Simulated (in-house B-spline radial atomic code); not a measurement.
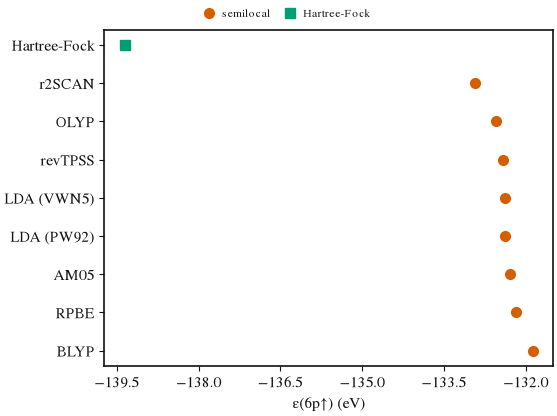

System: the neptunium ion Np⁹⁺, configuration [Xe] 4f14 5d10 5f1 6s2 6p3 (high spin). All runs are scalar-relativistic, spin-polarised and spherical, computed with an in-house B-spline radial code (spin-free X2C). Hartree-Fock is the average over the configuration. The plot shows the eigenvalue (eV) of the 6p up orbital by 9 methods.

Question: Rank the methods.

Answer: The deepest is Hartree-Fock (−139.4) and the shallowest BLYP (−131.9), a spread of 7.49 eV. In order (eV): Hartree-Fock (−139.4), r2SCAN (−132.9), OLYP (−132.6), revTPSS (−132.4), LDA (VWN5) (−132.4), LDA (PW92) (−132.4), AM05 (−132.3), RPBE (−132.2), BLYP (−131.9). On the whole, exact exchange removes self-interaction and deepens occupied levels.

Run times: 9 timed runs behind this took 0.35 to 0.69 s of wall time each (median 0.44 s), on one thread (processor not recorded).
